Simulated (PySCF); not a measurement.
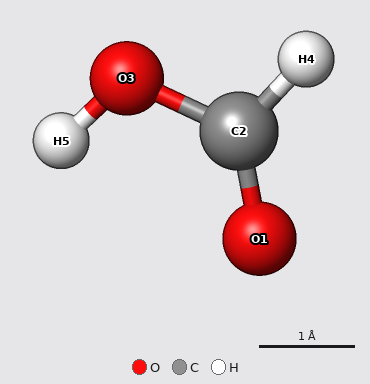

This is the input geometry for a relaxation of CH2O2. Style: ball-and-stick. Shown at a tilt.

The start comes from GFN2-xTB. Its atoms were then displaced at random by about 0.01 Å.

All numbers below come from PBE0-D3(BJ)/def2-TZVP geometry optimisation, gas phase in PySCF 2.14.0, density-fitted response routines.

```xyz
5

O    -0.6384    1.1009   -0.5503
C    -0.4192    0.0209   -0.1693
O     0.7621   -0.5409   -0.1674
H    -1.1221   -0.6761    0.2364
H     1.4512    0.0612   -0.5258
```

What does the optimiser find from here?

O3 moves most after the best rigid fit: 0.044 Å. By element the largest moves are O 0.044 Å, H 0.030 Å, C 0.016 Å. Some distances before and after: C2–H4 1.070 → 1.099 Å, O1–C2 1.166 → 1.194 Å, C2–O3 1.308 → 1.335 Å, O3–H5 0.983 → 0.969 Å. Among the angles between lasting bonds that change: C2–O3–H5 111.7° → 107.3°, O1–C2–H4 127.1° → 125.0°. The energy falls by 0.099 eV in 5 geometry steps. Cost: 23 s on 1 thread of Arm Neoverse N1, on a shared host.

Final geometry:

```xyz
5

O    -0.6370    1.1191   -0.5574
C    -0.4045    0.0143   -0.1679
O     0.7989   -0.5638   -0.1628
H    -1.1513   -0.6800    0.2414
H     1.4274    0.0764   -0.5296
```
